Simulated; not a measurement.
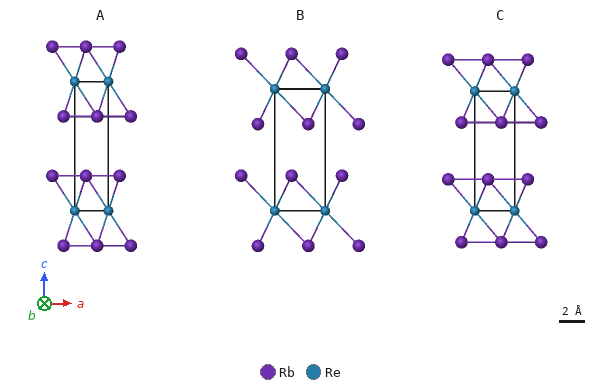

3 geometries from one relaxation of a crystal of Rb₂Re (a generated structure, set up in P-3m1) (coarse preliminary run), in shuffled order. Style: ball-and-stick. Shown: the cell of the calculation, along the b axis.

Computed with an electronic-structure code, DFT PBE, scalar-relativistic, plane waves, PAW. (plane-wave cutoff 420 eV; k-point mesh 6 × 6 × 2; occupations gaussian; smearing width 0.1 eV; no spin polarisation; cell and atoms relaxed; force threshold 0.04 eV/Å; at most 70 steps)

**Put them in the order of the run, from the start to the converged end.**

B, C, A. They are steps 0, 5, 11, at +855 meV per atom, +299 meV per atom relative to the last. The largest moves relative to the cell, 0.19 Å, are those of Rb atoms. Re stays in place. The drawn cell changes as follows: a = b 4.733 → 3.156 Å (−33.3 %), c 9.905 → 10.507 Å (+6.1 %); the volume changes by −52.8 %. Near-neighbour distances that change, for instance: Re–Re 4.733 → 3.156 Å, Rb–Rb 4.733 → 3.156 Å, Rb–Re 3.952 → 3.372 Å. Bond angles that change, for instance: Rb–Re–Rb 73.6° → 55.8°, Rb–Re–Rb 106.4° → 124.2°, Re–Rb–Re 73.6° → 55.8°. The space group stays P-3m1 (No. 164). Over 9 accepted moves (11 points after the start) the energy falls by 855 meV per atom. The largest force component goes from 0.61 to 0.03 eV/Å. The pressure goes from −2.24 to −0.07 GPa. The line search rejected the trial step at point 8 of the run, counted from 0. The SCF was repeated once at an unchanged geometry on a basis and grid sized afresh for the cell, which shifted the energy by 0.8 meV per atom at most. The run took 42 s on 1 thread of Arm Neoverse V1, with other jobs on the host, peak memory 0.42 GiB.
